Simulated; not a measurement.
# Site preference of a vacancy of S in twisted Janus MoSSe bilayer, 27.80° (234 atoms): runs compared

Aim: make a vacancy of S at several sites of twisted Janus MoSSe bilayer, 27.80° (234 atoms), relax each, and compare their energies.

Computed with an electronic-structure code: Kohn-Sham DFT, PBE+D4, PAW (set soft_2, large core), plane waves.

## Step 1: The cell as built

The cell holds 234 atoms: 78 Mo, 78 S and 78 Se. Cell: a = 20.109 Å, b = 20.109 Å, c = 21.660 Å, α = 90.0°, β = 90.0°, γ = 120.0°. It derives from MoSeS (Janus MoSSe). Janus MoSSe (a = 3.22 Å) under Janus MoSSe (a = 3.22 Å), bilayer, commensurate cell of 39 unit cells a layer, twist 27.80 deg; facing planes 3.2 Å apart; 12 Å of vacuum; layers as built, displaced by a Gaussian of 0.01 Å. Regions: layer 1, 117 atoms (39 Mo, 39 S and 39 Se); layer 2, 117 atoms (39 Mo, 39 S and 39 Se). Vacuum lies along c.

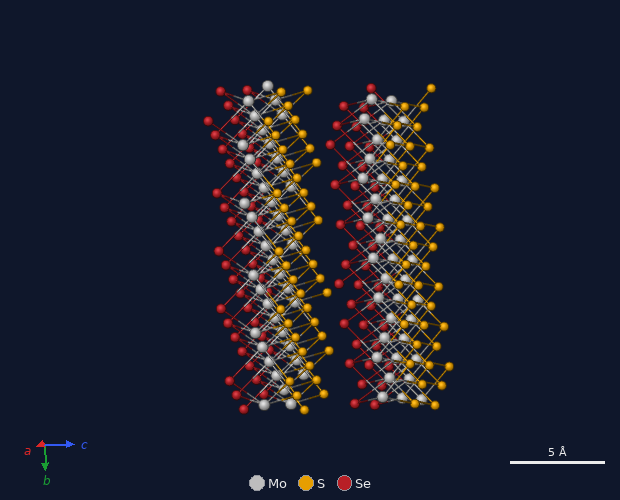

The cell as built. Some periodic images of atoms are drawn too.

## Step 2: The reference run

The reference is a single point at the end of the relaxation.

Every defect cell starts from the geometry of this run and is relaxed in the fixed cell.

Its input, with most atom lines left out:

```yaml
crystal:
  lattice:
    - [20.1089, 0.0, 0.0]
    - [-10.05445, 17.41482, 0.0]
    - [0.0, 0.0, 21.66]
  atoms:
    - { symbol: Mo, position: [0.10249, 0.69247, 0.35254] }
    - { symbol: S, position: [0.12769, 0.61519, 0.42288] }
    - { symbol: Se, position: [0.12802, 0.61541, 0.27366] }
    - { symbol: Mo, position: [0.15386, 0.8719, 0.35258] }
    - { symbol: S, position: [0.17992, 0.79512, 0.42311] }
    - { symbol: Se, position: [0.17953, 0.79499, 0.27365] }
    - { symbol: Mo, position: [0.20505, 0.05154, 0.35243] }
    [... atom lines 8 to 234 left out ...]
kpoints:
  mp_grid: { grid: [3, 3, 1] }
hamiltonian:
  xc: pbe
  dispersion: d4
  pseudopotentials: { kind: paw, core: large }
scf:
  occupations: { method: fixed }
output:
  forces: true
  populations: true
  dos:
    method: { smearing: { sigma: 0.15 } }
    de: 0.1
    projected: { site_lists: { Mo: [Mo], S: [S], Se: [Se] } }
  eigenvalues: true
  write_density: true
  write_potential: true
  volumetric_format: npy
  elf: true
```

| Quantity | Value |
| --- | --- |
| free energy per atom | -2813.2593 eV/atom |
| r.m.s. force component | 0.00756 eV/Å |

Filled and empty levels are parted by 1.06 eV (on the run's k-points); a semilocal functional tends to put such gaps too low.

## Step 3: The runs

Each row is one run, on 1 × NVIDIA GB200 with 32 threads of Arm Neoverse V2, shared host. The free energy is the program's total, comparable only between runs with the same functional, potentials and atoms.

```
                                 run  atoms    outcome  ionic steps, all passes  free energy (eV)     time  host memory (GiB)
           Single point at the start    234  converged                        -       -658302.060     29 s                2.7
                          Relaxation    234  converged                        4       -658302.677     68 s                3.3
Single point at the relaxed geometry    234  converged                        -       -658302.677     43 s                 18
              Vacancy of S, site S86    233  converged                        4       -657397.303    4 min                6.1
             Vacancy of S, site S233    233  converged                        4       -657397.274    4 min                6.6
              Vacancy of S, site S29    233  converged                        5       -657397.220  4.7 min                6.1
```

In some runs the program notes that potentials were chosen by core size, it cut back its plan to fit the GPU's memory, the exchange-correlation potential is rough where the density is thin and starting moments were not kept.

The surroundings of site S86, the cheapest one, after relaxation: 11 atoms, nearest first, with positions taken from that point. Atoms keep their numbers of the cell before the removal, where the removed atom was number 86.

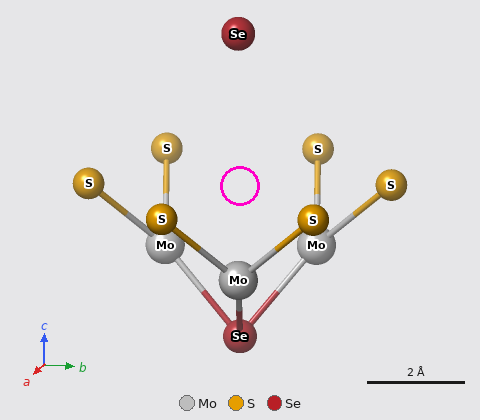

The atoms of the table, within 3.2 Å (arrows a, b, c point along x, y, z); some may hide others. A ring marks the centre wherever it is empty.

```
 atom      x      y      z  distance (Å)  bonds
Mo100   1.75   0.43  -1.53          2.37      5
 Mo85  -1.26   1.30  -1.53          2.37      5
 Mo82  -0.50  -1.74  -1.53          2.37      5
 S104   2.26   2.18   0.04          3.13      3
  S89  -0.76   3.04   0.03          3.14      3
 S101   3.01  -0.88   0.03          3.14      3
  S71  -3.02   0.86   0.03          3.14      3
  S83   0.75  -3.05   0.03          3.14      3
  S68  -2.27  -2.18   0.03          3.15      3
 Se87   0.00   0.00  -3.24          3.24      3
Se132  -0.09  -0.07   3.25          3.25      3
```

The column of bonds counts only the pairs Mo-Se within 3.21 Å, Mo-S within 3.03 Å; other neighbours, such as metal atoms beside each other in a compound, aren't counted, and periodic images can show an atom twice.

## Step 4: The sites compared

All these cells hold the same atoms, so their energies can be compared with no chemical potential.

```
site  neighbours  mean distance (Å)  atoms within 6 Å   region  distance to the other part (Å; 6 means 6 or more)  energy over the best site (eV)  before relaxation (eV)  gain on relaxing (eV)
 S86         Mo3               2.40                41  layer 1                                                3.4                            0.00                    0.00                   0.15
S233         Mo3               2.41                31  layer 2                                                6.0                            0.03                    0.00                   0.12
 S29         Mo3               2.41                44  layer 1                                                3.7                            0.08                    0.07                   0.13
```

Neighbours are those of the relaxed host within 3.03 Å (Mo-S); other pairs aren't counted.

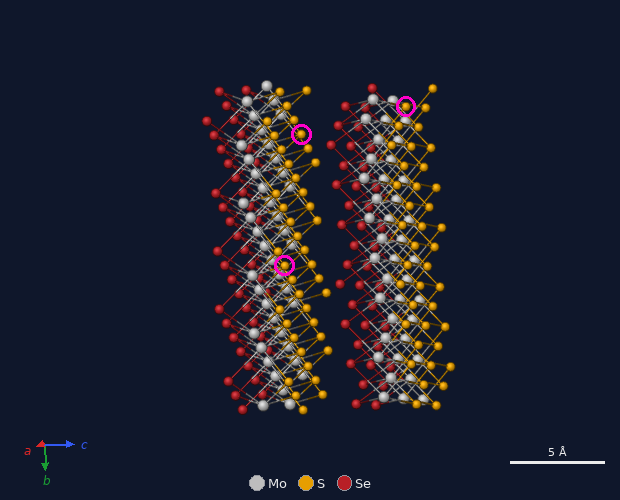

The relaxed cell with the tried sites ringed. Some periodic images of atoms are drawn too.

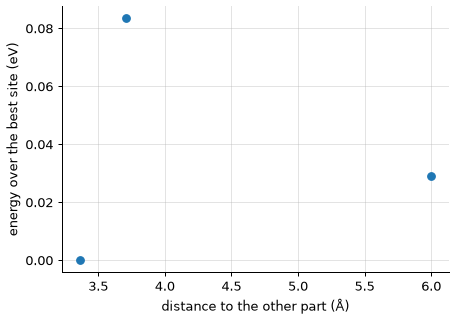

Site energy against the site's surroundings.

## Step 5: Findings

The cheapest site is S86 (3 neighbours, Mo3, in the layer 1); the dearest, S29 (3 neighbours, Mo3, in the layer 1), costs 0.083 eV more. Sites with the same first shell differ by up to 0.08 eV, from their geometry, farther neighbours or both. Relaxation gains 0.12 to 0.15 eV and leaves the best site the same.

Caveats: Defects are neutral and interact with their images. The reference ran with fixed occupations, but 3 of the 3 defect cells with fermi-dirac smearing of 0.025 eV, spin polarised. In the spin-polarised runs the search for a state of lower energy was switched off. Only 3 of the 78 S sites were tried; unless symmetry makes the others alike to these, a cheaper one may exist. The slab bears a dipole and has periodic images along its normal, so a spurious field crosses the vacuum.

The DFT runs together took 15 min of wall time.

[Logs are printed without paths, hosts, clocks, repeated set-up lines and the standing remarks that a program may print on its own settings, such as how far it seeks lower states.]

[Hosts, paths, dates, database ids (printed as entryN), source tags and the programs' standing remarks are cut or masked in the printed files.]
